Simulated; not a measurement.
LaTlS₂: single-point calculation

System: LaTlS₂ (P4/mmm, 4 atoms in the cell).
Method: DFT, r2SCAN, plane waves, PAW, no spin polarisation.

The structure was built on a prototype by a generator; it need not be a known phase. The geometry comes from this level: r2SCAN. It belongs to a series of runs on one base structure; here: kpoints.mp_grid.grid = [4, 4, 4].

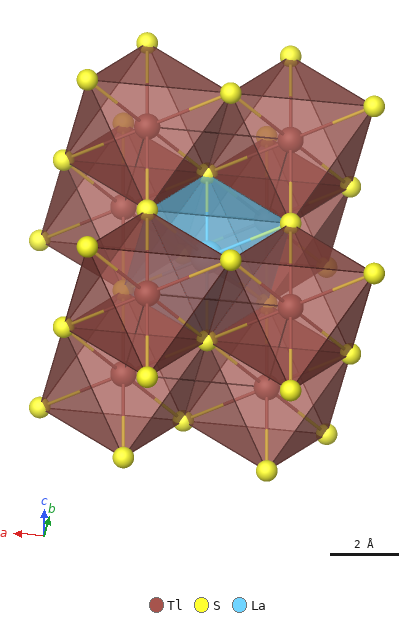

Figure 1. The structure (polyhedral view of the cell of the calculation, seen at an oblique angle; polyhedra are completed across the faces of the cell). An atom can appear more than once, as a periodic image.

The input
```yaml
crystal:
  lattice:
    - [4.2818426401, 0.0, 0.0]
    - [0.0, 4.2818426401, 0.0]
    - [0.0, 0.0, 5.9412961672]
  atoms:
    - { symbol: Tl, position: [0.0, 0.0, 0.0] }
    - { symbol: S, position: [0.0, 0.0, 0.5] }
    - { symbol: La, position: [0.5, 0.5, 0.5] }
    - { symbol: S, position: [0.5, 0.5, 0.0] }
kpoints:
  mp_grid: { grid: [4, 4, 4] }
hamiltonian:
  xc: r2scan
scf:
  occupations: { method: fermi_dirac, width: 0.02 }
  n_extra_bands: 5
output:
  forces: true
  stress: true
  eigenvalues: true
```

Run on 4 threads of Arm Neoverse V1, 112 GiB of memory available, shared host.

Command:
```bash
dft run input.yaml --threads 4 --pin off --max-ram 3686MiB --backend cpu --events-out ev --progress --plain --runs-dir out
```

Log
```
scf.n_extra_bands = 5 over 18 filled bands (N_el = 36.0): the run solves 23 bands
Engine: dft, aarch64-unknown-linux-gnu
Pseudopotentials: kind: paw
Pseudopotential: Tl, paw, valence charge 13, recommended cutoff 500 eV (meta_gga), Tl.paw
Pseudopotential: S, paw, valence charge 6, recommended cutoff 500 eV (meta_gga), S.paw
Pseudopotential: La, paw, valence charge 11, recommended cutoff 500 eV (meta_gga), La.paw
Functional definition: r2SCAN
  parameter k0 = 0.174
  parameter k1 = 0.065
  parameter a1 = 4.9479
  exchange = r2scan_x(k0 = k0, k1 = k1, a1 = a1)
  correlation = r2scan_c
Crystal: 4 atoms, lattice volume = 108.929 Å³
Basis set: ecut = 500 eV, 2757 PW (Γ), exchange–correlation on 128×128×180 points (64 copies of the dense FFT grid, shifted against one another)
Bands: 23, of which v1, the nominal top of the filled ones, is band 18 counted from 1 (17 counted from 0)
Symmetry: 16 space group operations
Space group: P4/mmm (ITA 123), of the structure as read, at distance tolerance 4.8e-5 Å
k-points: 18 of 64
Non-local potential: Tl, projectors of the file, l = 0: 2, l = 1: 2, l = 2: 2, l = 3: 1
Non-local potential: S, projectors of the file, l = 0: 2, l = 1: 2, l = 2: 2
Non-local potential: La, projectors of the file, l = 0: 3, l = 1: 2, l = 2: 2, l = 3: 3
PAW form: soft (Blöchl's): semilocal exchange-correlation on the pseudo side does not see the compensation charge
PAW frozen core: Tl, regenerated for the run's functional (the file was generated under x = pbe(κ = 0.804, μ = 0.2195149727645171), c = pbe(β = 0.06672455060314922))
PAW frozen core: S, regenerated for the run's functional (the file was generated under x = pbe(κ = 0.804, μ = 0.2195149727645171), c = pbe(β = 0.06672455060314922))
PAW frozen core: La, regenerated for the run's functional (the file was generated under x = pbe(κ = 0.804, μ = 0.2195149727645171), c = pbe(β = 0.06672455060314922))
PAW one-centre angular grid: Tl, 590 points (default); XC on 160 Gauss nodes
PAW one-centre angular grid: S, 302 points (default); XC on 160 Gauss nodes
PAW one-centre angular grid: La, 974 points (default); XC on 160 Gauss nodes
Initial density: superposition of atomic densities (neutral atoms: chi_scale 0, normalization atom), corrected by the library's trained network
Initial wavefunctions: pseudopotential atomic-orbital guess
Functional: x = r2scan, c = r2scan; τ floored in thin density (d = 2e-4 eV/Å³)
SCF iter   1: F=—  HF=-19541.101604 eV  |F-HF|=—  |Δ(HF+E_count)|=         —  Δρ=9.23e-3  dr2=1.72e-1  dr2_τ=1.42e-2  ethr=1.77e-3  ⟨swp⟩=5.7  Hψ=1903  notcnv=0
preconditioner: auto → Resta (q_TF=auto, 2.269 Å⁻¹)  ε∞=4.3  [insulator: Δε(μ)=0.088 eV  Ē_g=11.371 eV  σ=0.020 eV  W_gap=0.79  n_scr=20 (ndim 8)  ℏωp=20.7 eV  f_vac=0.000  D(μ)=0.78/eV (n_scr^D=2)  ε∞_Penn≈4.3]
SCF iter   2: F=—  HF=-19541.091666 eV  |F-HF|=—  |Δ(HF+E_count)|=   9.94e-3  Δρ=3.57e-3  dr2=2.83e-2  dr2_τ=1.59e-3  ethr=4.78e-4  ⟨swp⟩=3.0  Hψ=999  notcnv=0  defer=12
SCF iter   3: F=—  HF=-19541.083770 eV  |F-HF|=—  |Δ(HF+E_count)|=   7.90e-3  Δρ=8.49e-4  dr2=1.24e-3  dr2_τ=3.39e-5  ethr=7.85e-5  ⟨swp⟩=4.2  Hψ=920  notcnv=0  defer=12
SCF iter   4: F=—  HF=-19541.083676 eV  |F-HF|=—  |Δ(HF+E_count)|=   9.41e-5  Δρ=3.41e-4  dr2=3.08e-4  dr2_τ=1.76e-5  ethr=3.44e-6  ⟨swp⟩=2.7  Hψ=826  notcnv=0  defer=12
SCF iter   5: F=—  HF=-19541.083614 eV  |F-HF|=—  |Δ(HF+E_count)|=   6.16e-5  Δρ=9.72e-5  dr2=2.09e-5  dr2_τ=4.85e-7  ethr=8.56e-7  ⟨swp⟩=2.0  Hψ=589  notcnv=0  defer=12
SCF iter   6: F=—  HF=-19541.083619 eV  |F-HF|=—  |Δ(HF+E_count)|=   4.39e-6  Δρ=3.90e-5  dr2=3.21e-6  dr2_τ=7.43e-8  ethr=5.82e-8  ⟨swp⟩=2.0  Hψ=673  notcnv=0  defer=12
SCF iter   7: F=—  HF=-19541.083618 eV  |F-HF|=—  |Δ(HF+E_count)|=   3.68e-7  Δρ=9.07e-6  dr2=1.28e-7  dr2_τ=6.58e-9  ethr=8.91e-9  ⟨swp⟩=2.0  Hψ=549  notcnv=0  defer=12
SCF iter   8: F=-19541.083618 eV  HF=-19541.083618 eV  |F-HF|=3.06e-9  |Δ(HF+E_count)|=   3.89e-9  Δρ=2.14e-6  dr2=7.65e-9  dr2_τ=4.12e-10  ethr=2.78e-10  ⟨swp⟩=8.8  Hψ=1948  notcnv=0
SCF 1 converged in 8 iterations: F = -19541.083618 eV  dr2 = 7.65e-9
  greatest PAW one-centre occupation: 0.966 electrons in one spin orbital (limit 2), on the La atom at site 2 (counted from 0), in its partial waves of l = 0
```

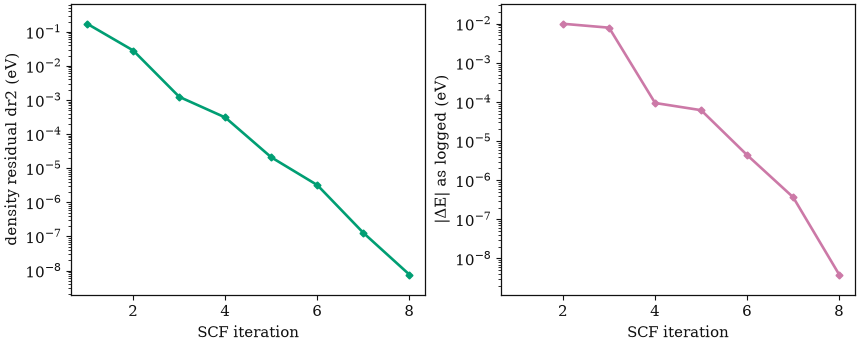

Figure 2. Convergence of the self-consistent field: density residual dr2 and size of the energy change against the SCF iteration. The residual falls at every step.

```
SCF converged after 8 iterations
Free energy (F): -19541.083618 eV
Harris-Foulkes:  -19541.083618 eV  (|F-HF|=3.06e-9)
Internal energy: -19541.082720 eV  (E = F + TS)
E sigma→0 (E₀):  -19541.083169 eV
Entropy (-TS):   -0.000898 eV (-0.225 meV/atom)
Fermi energy:    9.033699 eV
--- Per-component energies (eV) ---
  E_band       = -73.834415
  E_kinetic    = 736.607327
  E_local      = -1567.956046  (includes V_loc(G=0)·N_el)
  E_nonlocal   = 469.205157
  E_hartree    = 558.587150
  E_xc         = -535.446402
  E_vxc        = -507.018862  (∫ρ·V_xc dr)
  E_paw        = -16847.235763  (= ΣΔE_a)
  E_vpaw       = -350.735123  (= ΣTr[D̂ρ^β])
  E_aug_tail   = 0.000019  (compensation charges beyond the density's cutoff)
  E_vtau       = 28.888660  (kinetic-family band-sum trace: ∫τ·v_τ [+ j·A + Jᵃ·Aᵃ] dr)
  E_ewald      = -2355.732902
  E_core_change = 0.888740  (= ΣΔE_core)
  E_smearing   = -0.000898  (= −TS)
  E_closure    = 0.000000  (closes the sum)
  Σ components = -19541.083618   (vs F -19541.083618, Δ=0.00e0)
--- Forces (eV/Å), atoms counted from 1 ---
  atom   1  Tl    -0.00000000     0.00000000     0.00000000
  atom   2  S      0.00000000     0.00000000     0.00000000
  atom   3  La     0.00000000    -0.00000000    -0.00000000
  atom   4  S     -0.00000000    -0.00000000    -0.00000000
  max |Σ_I F_I| component: 1.96e-29 eV/Å
--- Stress (GPa, compression-positive) ---
       -0.085296      -0.000000      -0.000000
       -0.000000      -0.085296       0.000000
       -0.000000       0.000000      -0.156185
  P = ⅓ Tr σ = -0.1089 GPa (-1.089 kbar)
--- Band table (eV; the first three rows and the last of 18) ---
  k-point 0: bands = ["-26.0072", "-9.2253", "-9.1994", "-9.1994", "-5.1977", "-4.4554", "-2.3363", "-2.3104", "-2.3104", "-2.2639", "-2.0085", "4.3905", "4.4976", "5.5121", "5.5121", "6.3482", "6.3482", "6.5030", "8.1962", "10.1301", "10.2876", "10.4151", "10.4151"]
  k-point 1: bands = ["-26.0069", "-9.2818", "-9.1991", "-9.1991", "-5.1102", "-4.2854", "-2.3360", "-2.3113", "-2.3113", "-2.2638", "-2.1454", "3.3827", "5.1791", "5.5795", "5.5795", "6.1896", "6.1896", "6.7228", "8.2117", "10.1190", "10.2869", "10.3205", "10.3205"]
  k-point 2: bands = ["-26.0067", "-9.3357", "-9.1987", "-9.1987", "-5.0191", "-4.1067", "-2.3358", "-2.3122", "-2.3122", "-2.2894", "-2.2637", "3.0777", "4.6270", "5.6877", "5.6877", "5.9999", "5.9999", "7.9140", "8.2275", "10.1074", "10.2863", "10.2865", "10.2865"]
  k-point 17: bands = ["-25.9766", "-9.4226", "-9.4226", "-9.2751", "-4.9444", "-3.9859", "-2.4080", "-2.3409", "-2.3409", "-2.1940", "-1.6606", "2.8905", "4.6315", "4.6315", "5.0642", "5.3711", "5.3711", "7.9303", "10.1699", "10.1699", "10.2413", "10.2413", "10.3151"]
```

Summary

```tsv
quantity	value
outcome	converged
space group (tolerance 0.01 Å)	P4/mmm (123)
electrons treated	36
free energy	−19541.0836 eV
Fermi energy	9.034 eV
band gap	none (metallic)
pressure	−0.11 GPa
largest force (length of the vector)	under 0.001 eV/Å
wall time	2.8 s (CPU time 10 s)
peak memory	0.63 GiB
```

Notes

Settings chosen away from the usual ones: kpoints.mp_grid.grid = [4, 4, 4]. Spin–orbit coupling is left out, which matters for Tl.
